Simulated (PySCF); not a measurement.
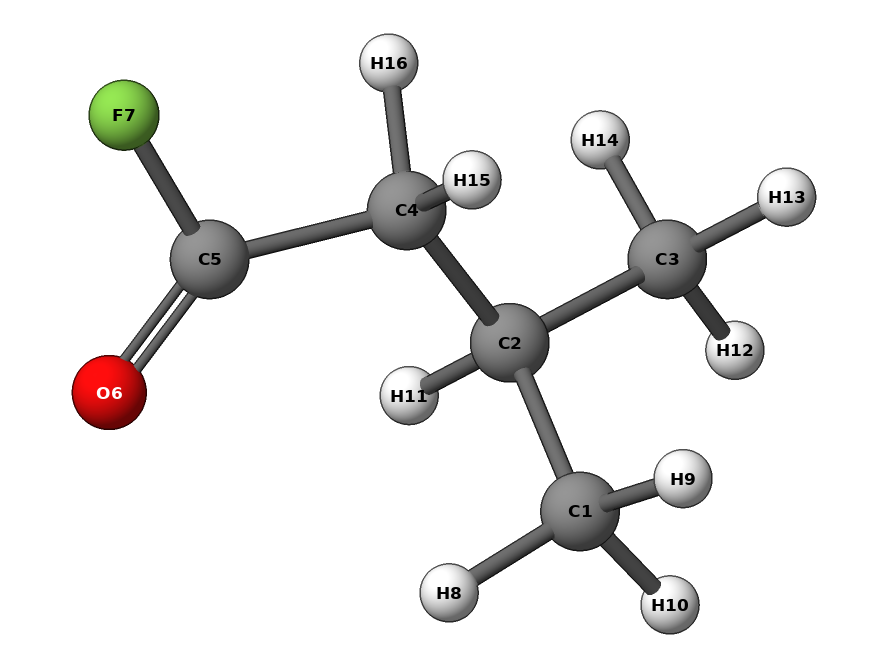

The questions are on isotropic NMR shieldings of the H atoms. Geometry: a distorted geometry made from a computed GFN2-xTB structure, not a minimum. Level of theory: GIAO PBE0/pcSseg-1 NMR shielding, non-relativistic, gas phase (PySCF 2.14.0).

List the isotropic NMR shieldings of the H atoms.

| atom | σ (ppm) |
| --- | --- |
| H8 | 28.05 |
| H9 | 30.42 |
| H10 | 30.35 |
| H11 | 28.85 |
| H12 | 31.04 |
| H13 | 30.05 |
| H14 | 29.99 |
| H15 | 29.77 |
| H16 | 28.54 |

Timing: the PBE0/pcSseg-1 NMR shielding run behind this (16 atoms in its input) took 69 s on one thread (processor not recorded).
